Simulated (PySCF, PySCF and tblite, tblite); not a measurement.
# C6H6O2: telling isomers apart by computed NMR

Aim: see whether computed shieldings tell isomers of C6H6O2 apart.

Computed with tblite 0.8.0 (tight binding) and PySCF 2.14.0 (DFT, with response routines of our own); each step states its level. Atoms count from 0 throughout.

### 1 The starting structure

14 atoms, charge 0, multiplicity 1; geometry from: MMFF94s geometry. This is the first candidate.

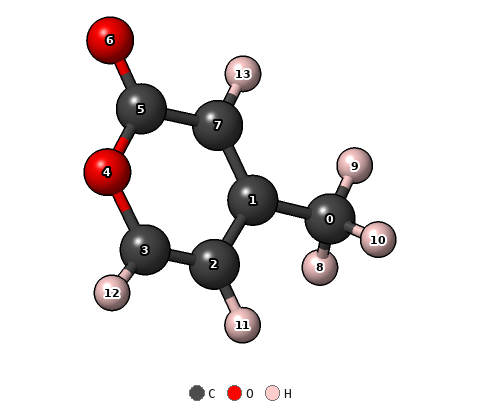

The starting geometry (carbon dark grey, oxygen red, hydrogen pink), atoms numbered.

### 2 GFN2-xTB relaxation, isomer A, conformer 1

Job settings and geometry (Å):

```
{"job": {"xc": "GFN2-xTB", "basis": "xTB", "kind": "relax"}, "charge": 0, "multiplicity": 1}
C     -1.976900    -0.262700    -0.132800
C     -0.504300    -0.098600    -0.042800
C      0.044500     1.231600    -0.043400
C      1.355200     1.412500     0.031400
O      2.265900     0.343100     0.152500
C      1.799400    -0.944900     0.159400
O      2.553500    -1.908400     0.248400
C      0.349400    -1.137000     0.070700
H     -2.352300     0.170400    -1.065400
H     -2.289900    -1.314300    -0.108200
H     -2.485400     0.240000     0.703700
H     -0.637500     2.082700    -0.125100
H      1.865600     2.357000     0.049700
H      0.012100    -2.171800     0.079700
```

Started as:

```console
$ OMP_NUM_THREADS=1 python ens_run.py task.json out
```

This one command runs the whole study; its stages follow in the order run.

What it wrote:

```text
step      E/eV     max force
  0    -653.60701    2.520
  1    -653.70381    1.877
  2    -653.74044    0.795
  3    -653.75560    0.458
  4    -653.76837    0.245
  5    -653.77225    0.189
  6    -653.77439    0.122
  7    -653.77618    0.090
  8    -653.77666    0.056
  9    -653.77681    0.035
 10    -653.77681    0.035
 11    -653.77686    0.028
 12    -653.77695    0.023
 13    -653.77696    0.016
 14    -653.77697    0.012
 15    -653.77699    0.007
 16    -653.77699    0.006
 17    -653.77699    0.006
 18    -653.77700    0.004
 19    -653.77700    0.003
```

Relaxing gained 0.170 eV and moved the atoms by 0.03 Å on average (rms).

### 3 Shieldings, isomer A, conformer 1: KT3/pcSseg-1

Job settings and geometry (Å):

```
{"job": {"xc": "KT3", "basis": "pcSseg-1", "kind": "nmr", "pop": true}, "charge": 0, "multiplicity": 1}
C     -1.992251    -0.266108    -0.132892
C     -0.513556    -0.096106    -0.034866
C      0.035445     1.225521    -0.045466
C      1.371148     1.369220     0.045369
O      2.221123     0.351129     0.143859
C      1.773757    -0.961845     0.159676
O      2.598323    -1.835267     0.249482
C      0.343588    -1.141597     0.065326
H     -2.356557     0.176951    -1.058892
H     -2.268513    -1.316225    -0.109777
H     -2.480838     0.248368     0.693587
H     -0.608992     2.083740    -0.123962
H      1.875984     2.325716     0.046751
H      0.000661    -2.163971     0.079638
```

What it wrote:

```text
coarse grid: 12408 points
cycle   1  E = -388.1507859417  dE =  1.399e+00  |g| = 1.055e+00  |ddm| = 3.636e+00
cycle   2  E = -385.0463549880  dE =  3.104e+00  |g| = 2.941e+00  |ddm| = 3.556e+00
cycle   3  E = -387.9876822708  dE = -2.941e+00  |g| = 1.184e+00  |ddm| = 3.518e+00
cycle   4  E = -388.3520471535  dE = -3.644e-01  |g| = 2.927e-01  |ddm| = 1.029e+00
cycle   5  E = -388.3557812721  dE = -3.734e-03  |g| = 2.583e-01  |ddm| = 3.554e-01
cycle   6  E = -388.3729492299  dE = -1.717e-02  |g| = 8.236e-02  |ddm| = 2.973e-01
cycle   7  E = -388.3743748076  dE = -1.426e-03  |g| = 3.366e-02  |ddm| = 1.036e-01
cycle   8  E = -388.3746465502  dE = -2.717e-04  |g| = 1.333e-02  |ddm| = 3.603e-02
cycle   9  E = -388.3746808608  dE = -3.431e-05  |g| = 7.633e-03  |ddm| = 1.675e-02
cycle  10  E = -388.3746940607  dE = -1.320e-05  |g| = 2.529e-03  |ddm| = 7.742e-03
cycle  11  E = -388.3746953542  dE = -1.294e-06  |g| = 6.662e-04  |ddm| = 2.741e-03
final grid: 121896 points
cycle  12  E = -388.4436249497  dE = -2.157e-04  |g| = 1.859e-02  |ddm| = 7.760e-02
cycle  13  E = -388.4433920758  dE =  2.329e-04  |g| = 3.847e-02  |ddm| = 5.236e-02
cycle  14  E = -388.4436741729  dE = -2.821e-04  |g| = 6.106e-03  |ddm| = 4.133e-02
cycle  15  E = -388.4436841909  dE = -1.002e-05  |g| = 1.670e-03  |ddm| = 7.346e-03
cycle  16  E = -388.4436847567  dE = -5.658e-07  |g| = 4.556e-04  |ddm| = 1.524e-03
cycle  17  E = -388.4436847888  dE = -3.209e-08  |g| = 2.760e-04  |ddm| = 6.962e-04
cycle  18  E = -388.4436848066  dE = -1.778e-08  |g| = 6.141e-05  |ddm| = 2.912e-04
cycle  19  E = -388.4436848075  dE = -9.485e-10  |g| = 2.114e-05  |ddm| = 7.355e-05
converged SCF energy = -388.4436848075

GIAO shielding tensors (ppm)
atom      isotropic    diamagn.    paramagn.     s11        s22        s33       span
  0 C      160.915     246.776     -85.862    145.065    152.806    184.874     39.808
  1 C       38.546     260.533    -221.987    -61.954     15.594    161.998    223.952
  2 C       81.136     254.409    -173.274    -13.301     95.402    161.307    174.608
  3 C       36.861     249.678    -212.817    -47.119     49.891    107.812    154.931
  4 O       33.988     398.408    -364.421   -162.226      1.735    262.454    424.679
  5 C       33.523     247.677    -214.154    -58.722     69.543     89.750    148.472
  6 O      -57.209     398.991    -456.200   -274.585   -152.382    255.341    529.926
  7 C       73.560     253.109    -179.548     -5.922     93.481    133.121    139.043
  8 H       29.543      28.765       0.778     25.911     27.880     34.838      8.928
  9 H       29.887      29.872       0.015     25.898     29.058     34.705      8.807
 10 H       29.547      28.778       0.769     25.904     27.899     34.838      8.934
 11 H       26.086      33.551      -7.464     24.784     24.800     28.675      3.891
 12 H       24.242      29.017      -4.775     20.819     25.565     26.344      5.525
 13 H       25.806      33.666      -7.860     23.005     24.416     29.997      6.992
```

Wall time 33 s (1 thread of Arm Neoverse V1, shared host).

This run: HOMO -5.89 eV, LUMO -2.40 eV; dipole 5.01 D.

### 4 Single-point energy, isomer A, conformer 1: PBE0/def2-SVP

The job, as its differences from that of step 3:

```diff
@@ -1,2 +1,2 @@
-{"job": {"xc": "KT3", "basis": "pcSseg-1", "kind": "nmr", "pop": true}, "charge": 0, "multiplicity": 1}
+{"job": {"xc": "PBE0", "basis": "def2-SVP", "kind": "sp"}, "charge": 0, "multiplicity": 1}
 C     -1.992251    -0.266108    -0.132892
```

What it wrote:

```text
coarse grid: 12408 points
cycle   1  E = -381.7431654584  dE =  1.541e+00  |g| = 8.925e-01  |ddm| = 4.256e+00
cycle   2  E = -381.2340577306  dE =  5.091e-01  |g| = 1.806e+00  |ddm| = 3.671e+00
cycle   3  E = -381.8911777992  dE = -6.571e-01  |g| = 2.888e-01  |ddm| = 2.959e+00
cycle   4  E = -381.9073319204  dE = -1.615e-02  |g| = 9.930e-02  |ddm| = 3.540e-01
cycle   5  E = -381.9089167764  dE = -1.585e-03  |g| = 3.181e-02  |ddm| = 8.571e-02
cycle   6  E = -381.9091386188  dE = -2.218e-04  |g| = 9.172e-03  |ddm| = 3.817e-02
cycle   7  E = -381.9091569659  dE = -1.835e-05  |g| = 3.690e-03  |ddm| = 1.245e-02
cycle   8  E = -381.9091602975  dE = -3.332e-06  |g| = 9.205e-04  |ddm| = 4.741e-03
final grid: 121896 points
cycle   9  E = -381.9765677291  dE = -1.490e-05  |g| = 1.224e-02  |ddm| = 3.650e-02
cycle  10  E = -381.9765044008  dE =  6.333e-05  |g| = 2.142e-02  |ddm| = 3.540e-02
cycle  11  E = -381.9765979248  dE = -9.352e-05  |g| = 2.379e-03  |ddm| = 2.583e-02
cycle  12  E = -381.9765990829  dE = -1.158e-06  |g| = 4.526e-04  |ddm| = 2.579e-03
cycle  13  E = -381.9765991198  dE = -3.690e-08  |g| = 1.485e-04  |ddm| = 5.062e-04
cycle  14  E = -381.9765991237  dE = -3.856e-09  |g| = 6.192e-05  |ddm| = 1.946e-04
cycle  15  E = -381.9765991246  dE = -9.518e-10  |g| = 1.371e-05  |ddm| = 7.242e-05
converged SCF energy = -381.9765991246
```

Run time: 7 s. Hardware: 1 thread of Arm Neoverse V1, shared host.

This run: HOMO -6.83 eV, LUMO -1.48 eV; dipole 5.14 D.

### 5 Couplings, isomer A, conformer 1: B3LYP/6-31G*+pcJ-1

The job, as its differences from that of step 4:

```diff
@@ -1,2 +1,2 @@
-{"job": {"xc": "PBE0", "basis": "def2-SVP", "kind": "sp"}, "charge": 0, "multiplicity": 1}
+{"job": {"xc": "B3LYP", "basis": {"default": "6-31G*", "H": "pcJ-1"}, "nuclei": ["H", "F", "P", "Si", "B"], "kind": "j"}, "charge": 0, "multiplicity": 1}
 C     -1.992251    -0.266108    -0.132892
```

What it wrote:

```text
coarse grid: 12408 points
cycle   1  E = -382.5633179709  dE =  1.563e+00  |g| = 9.668e-01  |ddm| = 3.767e+00
cycle   2  E = -381.9114777156  dE =  6.518e-01  |g| = 2.003e+00  |ddm| = 2.925e+00
cycle   3  E = -382.7253434527  dE = -8.139e-01  |g| = 3.752e-01  |ddm| = 2.394e+00
cycle   4  E = -382.7537191791  dE = -2.838e-02  |g| = 1.214e-01  |ddm| = 4.064e-01
cycle   5  E = -382.7559436724  dE = -2.224e-03  |g| = 4.708e-02  |ddm| = 1.072e-01
cycle   6  E = -382.7564205749  dE = -4.769e-04  |g| = 1.292e-02  |ddm| = 4.947e-02
cycle   7  E = -382.7564587654  dE = -3.819e-05  |g| = 4.917e-03  |ddm| = 1.591e-02
cycle   8  E = -382.7564646764  dE = -5.911e-06  |g| = 1.286e-03  |ddm| = 4.969e-03
final grid: 121896 points
cycle   9  E = -382.6897244612  dE = -3.132e-05  |g| = 6.436e-03  |ddm| = 2.848e-02
cycle  10  E = -382.6897099059  dE =  1.456e-05  |g| = 1.054e-02  |ddm| = 1.484e-02
cycle  11  E = -382.6897335931  dE = -2.369e-05  |g| = 2.507e-03  |ddm| = 1.097e-02
cycle  12  E = -382.6897348423  dE = -1.249e-06  |g| = 3.153e-04  |ddm| = 2.178e-03
cycle  13  E = -382.6897348569  dE = -1.455e-08  |g| = 1.781e-04  |ddm| = 4.118e-04
cycle  14  E = -382.6897348629  dE = -6.077e-09  |g| = 4.993e-05  |ddm| = 1.707e-04
cycle  15  E = -382.6897348635  dE = -5.566e-10  |g| = 1.332e-05  |ddm| = 4.983e-05
converged SCF energy = -382.6897348635

Indirect spin-spin couplings (Hz)
  i      j    bonds     total        FC       PSO       DSO        SD
  8 H    9 H    2    -13.939   -13.429     2.169    -2.679         -
  8 H   10 H    2    -19.991   -19.623     2.190    -2.558         -
  8 H   11 H    4     -0.244    -0.509    -0.434     0.699         -
  8 H   12 H    5      0.202     0.502     0.640    -0.941         -
  8 H   13 H    4     -2.462    -2.122     0.721    -1.061         -
  9 H   10 H    2    -13.902   -13.391     2.168    -2.679         -
  9 H   11 H    4     -0.243     0.243     1.151    -1.637         -
 10 H   11 H    4     -0.237    -0.507    -0.441     0.710         -
 10 H   12 H    5      0.199     0.498     0.638    -0.938         -
 10 H   13 H    4     -2.447    -2.104     0.725    -1.067         -
 11 H   12 H    3      6.209     6.484     0.246    -0.522         -
 11 H   13 H    4      0.913     1.604     1.257    -1.948         -
 12 H   13 H    5      0.508     1.222     1.267    -1.982         -
```

It took 19 s on 1 thread of Arm Neoverse V1, shared host.

This run: HOMO -6.38 eV, LUMO -1.40 eV; dipole 5.04 D.

### 6 Averages, isomer A: properties at KT3/pcSseg-1

Job settings and geometry (Å):

```
{"job": {"study": "conf", "smiles": "Cc1ccoc(=O)c1", "search": {"seed": 9835, "n_embed": 45, "ff_keep": 10, "window": 2.5, "nmax": 3, "temps": [250, 298.15, 350], "t_ref": 298.15, "order": 0.0005}, "level": {"nmr": {"xc": "KT3", "basis": "pcSseg-1"}, "sp": {"xc": "PBE0", "basis": "def2-SVP"}, "j": {"xc": "B3LYP", "basis": {"default": "6-31G*", "H": "pcJ-1"}, "nuclei": ["H", "F", "P", "Si", "B"]}}, "kind": "conf"}, "charge": 0, "multiplicity": 1}
C     -1.992251    -0.266108    -0.132892
C     -0.513556    -0.096106    -0.034866
C      0.035445     1.225521    -0.045466
C      1.371148     1.369220     0.045369
O      2.221123     0.351129     0.143859
C      1.773757    -0.961845     0.159676
O      2.598323    -1.835267     0.249482
C      0.343588    -1.141597     0.065326
H     -2.356557     0.176951    -1.058892
H     -2.268513    -1.316225    -0.109777
H     -2.480838     0.248368     0.693587
H     -0.608992     2.083740    -0.123962
H      1.875984     2.325716     0.046751
H      0.000661    -2.163971     0.079638
```

What it wrote:

```text
conformer  sym    E(xTB)   E(DFT)   G(298.15 K)  weight  dipole/D
    1     Cs      0.000    0.000    0.000   1.0000    5.137

mean shielding (ppm) by class
class atoms           250 K   298.15 K      350 K
  0 C  0            160.915    160.915    160.915
  1 C  1             38.546     38.546     38.546
  2 C  2             81.136     81.136     81.136
  3 C  3             36.861     36.861     36.861
  4 O  4             33.988     33.988     33.988
  5 C  5             33.523     33.523     33.523
  6 O  6            -57.209    -57.209    -57.209
  7 C  7              73.56      73.56      73.56
  8 H  8,9,10        29.659     29.659     29.659
  9 H  11            26.086     26.086     26.086
 10 H  12            24.242     24.242     24.242
 11 H  13            25.806     25.806     25.806
```

The search (ETKDG and KDG, MMFF94s, GFN2-xTB) embedded 45 structures, kept 1 distinct ones after the force field and 1 after xTB; 1 was carried on (window 2.5 kcal/mol at the search's own energies). Energies: PBE0/def2-SVP with D3(BJ).

Conformer by conformer (298 K):

```
no.  group  mirror pair  ΔE xTB  ΔE DFT    ΔG  weight (%)  μ (D)     A, B, C (GHz)
  1     Cs           no    0.00    0.00  0.00       100.0   5.14  3.98, 1.86, 1.28
```

Energies in kcal/mol. ΔG holds xTB vibrations and rotation, symmetry numbers and mirror pairs.

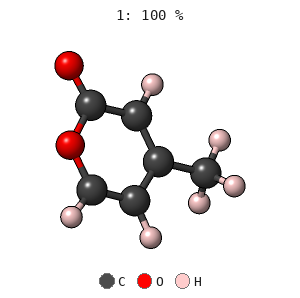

The one conformer.

Shifts against references run at the same level (17O H2O 330.8, 1H TMS 31.76, 13C TMS 184.7 ppm of shielding), by class of atoms, at 298 K:

```
      atoms                                         environment  average
         C5                                ring carbonyl carbon    151.2
         C3                 aromatic CH next to the ring oxygen    147.9
         C1                         substituted aromatic carbon    146.2
         C7                                         aromatic CH    111.2
         C2                                         aromatic CH    103.6
         C0                   methyl carbon on an aromatic ring     23.8
        H12  hydrogen on an aromatic CH next to the ring oxygen     7.52
        H13                          hydrogen on an aromatic CH     5.95
        H11                          hydrogen on an aromatic CH     5.67
H8, H9, H10     hydrogen on a methyl carbon on an aromatic ring     2.10
         O6                                     carbonyl oxygen    388.0
         O4                                aromatic ring oxygen    296.8
```

Couplings (Hz, B3LYP/6-31G*+pcJ-1; one pair named for each class), from conformers that hold 100 % of the weight:

```
   pair  bonds  average
  H8–H9      2    -15.9
H11–H12      3      6.2
 H8–H13      4     -1.6
H11–H13      4      0.9
```

Effective distances for nuclear Overhauser effects, ⟨r⁻⁶⟩^(−1/6) over all pairs of two classes (Å): H11···H12 2.50; H8···H13 2.82; H8···H11 2.91.

### 7 GFN2-xTB relaxation, isomer B, conformer 1

Job settings and geometry (Å):

```
{"job": {"xc": "GFN2-xTB", "basis": "xTB", "kind": "relax"}, "charge": 0, "multiplicity": 1}
C      2.073000    -0.121300    -0.149300
C      0.573200     0.007100    -0.048200
C     -0.249300    -1.047400    -0.109600
C     -1.676800    -0.853800    -0.008500
C     -2.149900     0.369800     0.188700
O     -1.332600     1.503000     0.264700
C      0.035400     1.378600     0.160700
O      0.785400     2.353000     0.240100
H      2.383200    -1.160600    -0.294500
H      2.431400     0.462000    -0.994200
H      2.545400     0.245700     0.761400
H      0.106800    -2.057600    -0.258600
H     -2.339400    -1.719500    -0.053000
H     -3.186600     0.640500     0.278300
```

What it wrote:

```text
step      E/eV     max force
  0    -653.57306    2.185
  1    -653.65234    2.345
  2    -653.70036    0.700
  3    -653.71945    0.437
  4    -653.73113    0.267
  5    -653.73396    0.126
  6    -653.73541    0.101
  7    -653.73691    0.101
  8    -653.73741    0.042
  9    -653.73757    0.038
 10    -653.73757    0.038
 11    -653.73764    0.032
 12    -653.73780    0.048
 13    -653.73784    0.024
 14    -653.73789    0.034
 15    -653.73799    0.039
 16    -653.73803    0.022
 17    -653.73808    0.020
 18    -653.73813    0.029
 19    -653.73817    0.022
 20    -653.73819    0.015
 21    -653.73821    0.012
 22    -653.73823    0.019
 23    -653.73824    0.015
 24    -653.73825    0.006
 25    -653.73825    0.004
 26    -653.73825    0.006
 27    -653.73825    0.004
 28    -653.73825    0.002
```

Relaxing gained 0.165 eV and moved the atoms by 0.03 Å on average (rms).

### 8 Shieldings, isomer B, conformer 1: KT3/pcSseg-1

Job settings and geometry (Å):

```
{"job": {"xc": "KT3", "basis": "pcSseg-1", "kind": "nmr", "pop": false}, "charge": 0, "multiplicity": 1}
C      2.066981    -0.122303    -0.148976
C      0.584421    -0.009396    -0.039906
C     -0.265660    -1.061816    -0.113680
C     -1.669598    -0.860555     0.000963
C     -2.116711     0.397453     0.182410
O     -1.309348     1.456814     0.259429
C      0.059156     1.337708     0.157450
O      0.722637     2.341778     0.237027
H      2.371931    -1.154714    -0.295216
H      2.421181     0.485777    -0.980127
H      2.532740     0.273180     0.752524
H      0.113098    -2.063087    -0.260126
H     -2.353228    -1.689051    -0.055782
H     -3.158277     0.667738     0.281844
```

What it wrote:

```text
coarse grid: 12408 points
cycle   1  E = -388.1534621711  dE =  1.398e+00  |g| = 1.050e+00  |ddm| = 3.676e+00
cycle   2  E = -385.0939642457  dE =  3.059e+00  |g| = 2.939e+00  |ddm| = 3.827e+00
cycle   3  E = -387.9842387770  dE = -2.890e+00  |g| = 1.190e+00  |ddm| = 3.794e+00
cycle   4  E = -388.3521947137  dE = -3.680e-01  |g| = 2.947e-01  |ddm| = 1.051e+00
cycle   5  E = -388.3510197986  dE =  1.175e-03  |g| = 2.856e-01  |ddm| = 4.216e-01
cycle   6  E = -388.3724694431  dE = -2.145e-02  |g| = 9.521e-02  |ddm| = 3.438e-01
cycle   7  E = -388.3744887701  dE = -2.019e-03  |g| = 3.698e-02  |ddm| = 1.236e-01
cycle   8  E = -388.3747418513  dE = -2.531e-04  |g| = 2.068e-02  |ddm| = 4.758e-02
cycle   9  E = -388.3748499611  dE = -1.081e-04  |g| = 6.720e-03  |ddm| = 2.344e-02
cycle  10  E = -388.3748595782  dE = -9.617e-06  |g| = 1.655e-03  |ddm| = 5.867e-03
final grid: 121896 points
cycle  11  E = -388.4435309263  dE = -2.336e-04  |g| = 1.751e-02  |ddm| = 8.628e-02
cycle  12  E = -388.4433276975  dE =  2.032e-04  |g| = 3.599e-02  |ddm| = 5.007e-02
cycle  13  E = -388.4435735604  dE = -2.459e-04  |g| = 6.024e-03  |ddm| = 3.961e-02
cycle  14  E = -388.4435831272  dE = -9.567e-06  |g| = 1.706e-03  |ddm| = 7.774e-03
cycle  15  E = -388.4435836286  dE = -5.014e-07  |g| = 6.293e-04  |ddm| = 1.618e-03
cycle  16  E = -388.4435836982  dE = -6.956e-08  |g| = 2.863e-04  |ddm| = 7.974e-04
cycle  17  E = -388.4435837191  dE = -2.089e-08  |g| = 6.130e-05  |ddm| = 3.253e-04
cycle  18  E = -388.4435837202  dE = -1.061e-09  |g| = 1.513e-05  |ddm| = 7.607e-05
cycle  19  E = -388.4435837202  dE = -4.775e-11  |g| = 5.901e-06  |ddm| = 1.772e-05
converged SCF energy = -388.4435837202

GIAO shielding tensors (ppm)
atom      isotropic    diamagn.    paramagn.     s11        s22        s33       span
  0 C      162.613     245.351     -82.737    151.596    155.027    181.217     29.621
  1 C       59.991     265.158    -205.167    -25.939     57.133    148.777    174.716
  2 C       53.742     250.553    -196.811    -47.122     57.145    151.203    198.325
  3 C       82.101     256.442    -174.342    -14.129     92.131    168.300    182.429
  4 C       37.581     249.335    -211.753    -46.123     52.134    106.734    152.857
  5 O       34.751     399.094    -364.343   -150.486      0.373    254.366    404.851
  6 C       31.958     248.346    -216.388    -57.000     68.461     84.412    141.411
  7 O      -59.533     401.598    -461.131   -303.216   -150.590    275.206    578.422
  8 H       30.085      30.066       0.019     26.035     29.324     34.895      8.860
  9 H       29.332      28.718       0.614     25.610     27.579     34.806      9.197
 10 H       29.333      28.719       0.614     25.613     27.574     34.811      9.197
 11 H       24.785      33.492      -8.707     22.398     23.560     28.398      6.000
 12 H       25.887      31.136      -5.249     24.529     25.955     27.178      2.649
 13 H       24.197      28.643      -4.446     20.753     25.671     26.168      5.415
```

Run time: 32 s. Hardware: 1 thread of Arm Neoverse V1, shared host.

In short: HOMO -5.82 eV, LUMO -2.43 eV; dipole 4.12 D.

### 9 Single-point energy, isomer B, conformer 1: PBE0/def2-SVP

The job, as its differences from that of step 8:

```diff
@@ -1,2 +1,2 @@
-{"job": {"xc": "KT3", "basis": "pcSseg-1", "kind": "nmr", "pop": false}, "charge": 0, "multiplicity": 1}
+{"job": {"xc": "PBE0", "basis": "def2-SVP", "kind": "sp"}, "charge": 0, "multiplicity": 1}
 C      2.066981    -0.122303    -0.148976
```

What it wrote:

```text
coarse grid: 12408 points
cycle   1  E = -381.7478340328  dE =  1.537e+00  |g| = 8.842e-01  |ddm| = 4.277e+00
cycle   2  E = -381.2516912665  dE =  4.961e-01  |g| = 1.790e+00  |ddm| = 3.494e+00
cycle   3  E = -381.8926251040  dE = -6.409e-01  |g| = 2.835e-01  |ddm| = 2.810e+00
cycle   4  E = -381.9080358221  dE = -1.541e-02  |g| = 9.844e-02  |ddm| = 3.449e-01
cycle   5  E = -381.9096063135  dE = -1.570e-03  |g| = 3.140e-02  |ddm| = 8.908e-02
cycle   6  E = -381.9098276983  dE = -2.214e-04  |g| = 9.403e-03  |ddm| = 3.958e-02
cycle   7  E = -381.9098484610  dE = -2.076e-05  |g| = 3.285e-03  |ddm| = 1.280e-02
cycle   8  E = -381.9098510376  dE = -2.577e-06  |g| = 8.058e-04  |ddm| = 4.100e-03
final grid: 121896 points
cycle   9  E = -381.9769935899  dE = -1.758e-05  |g| = 1.260e-02  |ddm| = 3.932e-02
cycle  10  E = -381.9769342765  dE =  5.931e-05  |g| = 2.129e-02  |ddm| = 3.518e-02
cycle  11  E = -381.9770253877  dE = -9.111e-05  |g| = 2.418e-03  |ddm| = 2.506e-02
cycle  12  E = -381.9770266041  dE = -1.216e-06  |g| = 4.584e-04  |ddm| = 2.708e-03
cycle  13  E = -381.9770266413  dE = -3.716e-08  |g| = 1.565e-04  |ddm| = 5.235e-04
cycle  14  E = -381.9770266456  dE = -4.324e-09  |g| = 6.484e-05  |ddm| = 2.071e-04
cycle  15  E = -381.9770266467  dE = -1.057e-09  |g| = 1.227e-05  |ddm| = 7.716e-05
cycle  16  E = -381.9770266467  dE = -3.979e-11  |g| = 4.095e-06  |ddm| = 1.979e-05
converged SCF energy = -381.9770266467
```

Run time: 8.2 s. Hardware: 1 thread of Arm Neoverse V1, shared host.

This run: HOMO -6.74 eV, LUMO -1.51 eV; dipole 4.21 D.

[end of part 1 of 4]
